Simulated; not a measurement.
Run report: WS$_{3}$, single-point calculation

- system: WS$_{3}$ (Pm-3m, 4 atoms in the cell)
- method: DFT PBEsol, scalar-relativistic, plane waves, PAW, no spin polarisation

Figures and captions count atoms from 1; the log counts them from 0 in places.

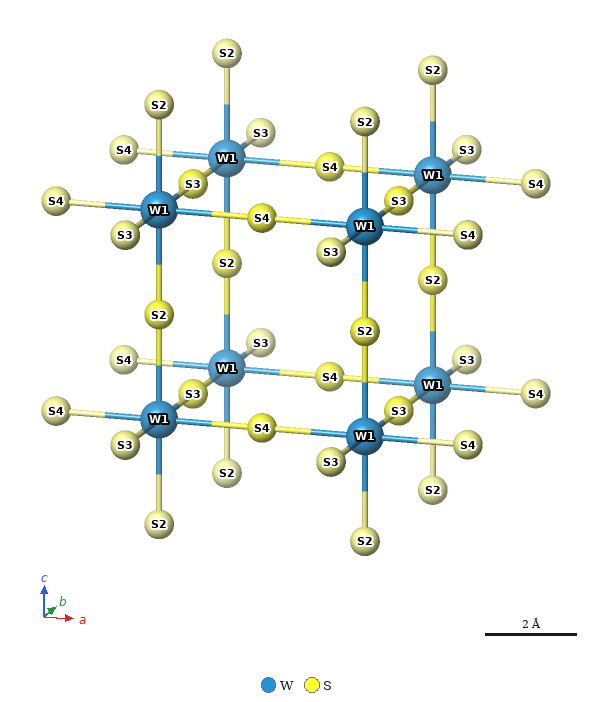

Fig. 1: The structure (ball-and-stick view of the cell of the calculation, seen slightly off an axis; neighbours outside the cell are drawn fainter; atoms are numbered from 1 in the order of the input). An atom can appear more than once, as a periodic image.

Input file:
```yaml
crystal:
  lattice:
    - [4.795817985, 0.0, 0.0]
    - [0.0, 4.795817985, 0.0]
    - [0.0, 0.0, 4.795817985]
  atoms:
    - { symbol: W, position: [0.0, 0.0, 0.0] }
    - { symbol: S, position: [0.0, 0.0, 0.5] }
    - { symbol: S, position: [0.0, 0.5, 0.0] }
    - { symbol: S, position: [0.5, 0.0, 0.0] }
basis:
  ecutwfc: 420
kpoints:
  mp_grid: { grid: [4, 4, 4] }
hamiltonian:
  xc: pbesol
scf:
  occupations: { method: gaussian, width: 0.1 }
output:
  forces: true
  stress: true
  eigenvalues: true
```

Launch command:
```bash
dft run input.yaml --threads 4 --pin off --max-ram 12288MiB --backend cpu --events-out ev --progress --plain --runs-dir out
```

The program's output:
```
Engine: dft, x86_64-unknown-linux-gnu
Pseudopotentials: kind: paw
Pseudopotential: W, paw, valence charge 14, recommended cutoff 420 eV (normal), W.paw
Pseudopotential: S, paw, valence charge 6, recommended cutoff 420 eV (normal), S.paw
Functional definition: PBEsol
  exchange = pbesol_x
  correlation = pbesol_c
Crystal: 4 atoms, lattice volume = 110.303 Å³
Basis set: ecut = 420 eV, 2109 PW (Γ), exchange–correlation on 72×72×72 points (8 copies of the dense FFT grid, shifted against one another)
Bands: 20, of which v1, the nominal top of the filled ones, is band 16 counted from 1 (15 counted from 0)
Symmetry: 48 space group operations
Space group: Pm-3m (ITA 221), of the structure as read, at distance tolerance 4.8e-5 Å
k-points: 10 of 64
Non-local potential: W, projectors of the file, l = 0: 3, l = 1: 2, l = 2: 2, l = 3: 1
Non-local potential: S, projectors of the file, l = 0: 2, l = 1: 2, l = 2: 2
PAW form: soft (Blöchl's): semilocal exchange-correlation on the pseudo side does not see the compensation charge
PAW frozen core: W, regenerated for the run's functional, and the local potential with it (the file was generated under x = pbe(κ = 0.804, μ = 0.2195149727645171), c = pbe(β = 0.06672455060314922))
PAW frozen core: S, regenerated for the run's functional, and the local potential with it (the file was generated under x = pbe(κ = 0.804, μ = 0.2195149727645171), c = pbe(β = 0.06672455060314922))
PAW one-centre angular grid: W, 590 points (default); XC on 64 Gauss nodes
PAW one-centre angular grid: S, 110 points (default); XC on 64 Gauss nodes
Initial density: superposition of atomic densities (neutral atoms: chi_scale 0, normalization atom), corrected by the library's trained network
Initial wavefunctions: pseudopotential atomic-orbital guess
Functional: x = pbesol(κ = 0.804, μ = 0.12345679012345678), c = pbesol(β = 0.046)
SCF iter   1: F=—  HF=-12911.140419 eV  |F-HF|=—  |Δ(HF+E_count)|=         —  Δρ=8.22e-3  dr2=1.58e-1  ethr=1.77e-3  ⟨swp⟩=5.5  Hψ=1013  notcnv=0
preconditioner: auto → Resta (q_TF=auto, 2.220 Å⁻¹)  ε∞=7.7  [insulator: Δε(μ)=0.616 eV  Ē_g=6.693 eV  σ=0.100 eV  W_gap=1.00  n_scr=18 (ndim 8)  ℏωp=17.3 eV  f_vac=0.173  D(μ)=0.00/eV (n_scr^D=0)  ε∞_Penn≈7.7]
SCF iter   2: F=—  HF=-12911.119205 eV  |F-HF|=—  |Δ(HF+E_count)|=   2.12e-2  Δρ=3.44e-3  dr2=2.33e-2  ethr=4.93e-4  ⟨swp⟩=2.3  Hψ=389  notcnv=0
SCF iter   3: F=—  HF=-12911.115514 eV  |F-HF|=—  |Δ(HF+E_count)|=   3.69e-3  Δρ=1.26e-3  dr2=1.78e-3  ethr=7.29e-5  ⟨swp⟩=2.2  Hψ=246  notcnv=0
SCF iter   4: F=—  HF=-12911.115072 eV  |F-HF|=—  |Δ(HF+E_count)|=   4.42e-4  Δρ=1.71e-4  dr2=3.64e-5  ethr=5.58e-6  ⟨swp⟩=2.1  Hψ=351  notcnv=0
SCF iter   5: F=—  HF=-12911.115167 eV  |F-HF|=—  |Δ(HF+E_count)|=   9.52e-5  Δρ=4.78e-5  dr2=5.50e-6  ethr=1.14e-7  ⟨swp⟩=2.1  Hψ=292  notcnv=0
SCF iter   6: F=—  HF=-12911.115171 eV  |F-HF|=—  |Δ(HF+E_count)|=   4.29e-6  Δρ=1.36e-5  dr2=5.83e-7  ethr=1.72e-8  ⟨swp⟩=2.8  Hψ=361  notcnv=0
SCF iter   7: F=-12911.115172 eV  HF=-12911.115172 eV  |F-HF|=9.61e-8  |Δ(HF+E_count)|=   1.30e-6  Δρ=4.74e-6  dr2=4.61e-8  ethr=3.13e-10  ⟨swp⟩=6.6  Hψ=910  notcnv=0
SCF 1 converged in 7 iterations: F = -12911.115172 eV  dr2 = 4.61e-8
  greatest PAW one-centre occupation: 1.000 electrons in one spin orbital (limit 2), on the W atom at site 0 (counted from 0), in its partial waves of l = 0
```

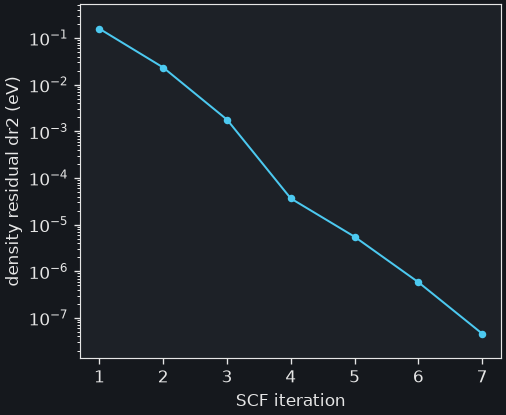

Fig. 2: Convergence of the self-consistent field: density residual dr2 against the SCF iteration. The residual falls at every step.

```
SCF converged after 7 iterations
Free energy (F): -12911.115172 eV
Harris-Foulkes:  -12911.115172 eV  (|F-HF|=9.61e-8)
Internal energy: -12911.115170 eV  (E = F + TS)
E sigma→0 (E₀):  -12911.115171 eV
Entropy (-TS):   -0.000002 eV (-0.001 meV/atom)
Fermi energy:    4.399120 eV
--- Per-component energies (eV) ---
  E_band       = -375.290298
  E_kinetic    = 759.649299
  E_local      = -2345.529020  (includes V_loc(G=0)·N_el)
  E_nonlocal   = 87.184713
  E_hartree    = 878.487140
  E_xc         = -547.317401
  E_vxc        = -492.431484  (∫ρ·V_xc dr)
  E_paw        = -10187.610300  (= ΣΔE_a)
  E_vpaw       = -141.136849  (= ΣTr[D̂ρ^β])
  E_aug_tail   = -0.000070  (compensation charges beyond the density's cutoff)
  E_ewald      = -1556.387171
  E_core_change = 0.407640  (= ΣΔE_core)
  E_smearing   = -0.000002  (= −TS)
  E_closure    = 0.000000  (closes the sum)
  Σ components = -12911.115172   (vs F -12911.115172, Δ=0.00e0)
--- Forces (eV/Å), atoms counted from 1 ---
  atom   1  W     -0.00000000     0.00000000    -0.00000000
  atom   2  S      0.00000000     0.00000000     0.00000000
  atom   3  S      0.00000000     0.00000000     0.00000000
  atom   4  S      0.00000000    -0.00000000     0.00000000
  max |Σ_I F_I| component: 4.47e-30 eV/Å
--- Stress (GPa, compression-positive) ---
       -8.423035       0.000000       0.000000
        0.000000      -8.423035       0.000000
        0.000000       0.000000      -8.423035
  P = ⅓ Tr σ = -8.4230 GPa (-84.230 kbar)
--- Band table (eV; the first three rows and the last of 10) ---
  k-point 0: bands = ["-70.9671", "-35.1239", "-35.1239", "-35.1239", "-9.1899", "-7.7682", "-7.7682", "0.5609", "0.5609", "0.5609", "2.9569", "2.9569", "2.9569", "3.4001", "3.4001", "3.4001", "3.8581", "3.8581", "3.8581", "5.1814"]
  k-point 1: bands = ["-70.9671", "-35.1261", "-35.1239", "-35.1239", "-8.9854", "-7.7583", "-7.7047", "-0.5150", "0.6648", "0.6648", "1.8562", "1.8562", "2.6747", "2.9716", "3.2175", "3.6819", "3.6819", "5.0431", "5.0431", "5.1910"]
  k-point 2: bands = ["-70.9670", "-35.1283", "-35.1238", "-35.1238", "-8.7719", "-7.7484", "-7.6118", "-1.4863", "0.9719", "0.9719", "1.1234", "1.1234", "2.2326", "2.9865", "3.0495", "3.7023", "3.7023", "5.1990", "6.0238", "6.0238"]
  k-point 9: bands = ["-70.9670", "-35.1281", "-35.1281", "-35.1281", "-7.5283", "-7.5283", "-7.5283", "-2.6329", "-1.0256", "-1.0256", "-0.1108", "-0.1108", "-0.1108", "4.7105", "4.7105", "4.7105", "6.3251", "6.3251", "6.3251", "9.3950"]
```

Summary:

```json
{"quantity": "outcome", "value": "converged"}
{"quantity": "space group (tolerance 0.01 Å)", "value": "Pm-3m (221)"}
{"quantity": "electrons treated", "value": "32"}
{"quantity": "free energy", "value": "−12911.1152 eV"}
{"quantity": "Fermi energy", "value": "4.399 eV"}
{"quantity": "gap on the k-point mesh", "value": "none (metallic)"}
{"quantity": "pressure", "value": "−8.42 GPa"}
{"quantity": "largest force (length of the vector)", "value": "under 0.001 eV/Å"}
{"quantity": "hardware", "value": "4 threads of Intel Xeon @ 2.50GHz (Skylake/Cascade Lake), 192 GiB of memory available, shared host"}
{"quantity": "wall time", "value": "1.2 s (CPU time 3.3 s)"}
{"quantity": "peak memory", "value": "0.39 GiB"}
```

Notes:

Spin–orbit coupling is left out, which matters for W. The cell is under a tension of 8.4 GPa at this level, so it is not at its equilibrium volume.
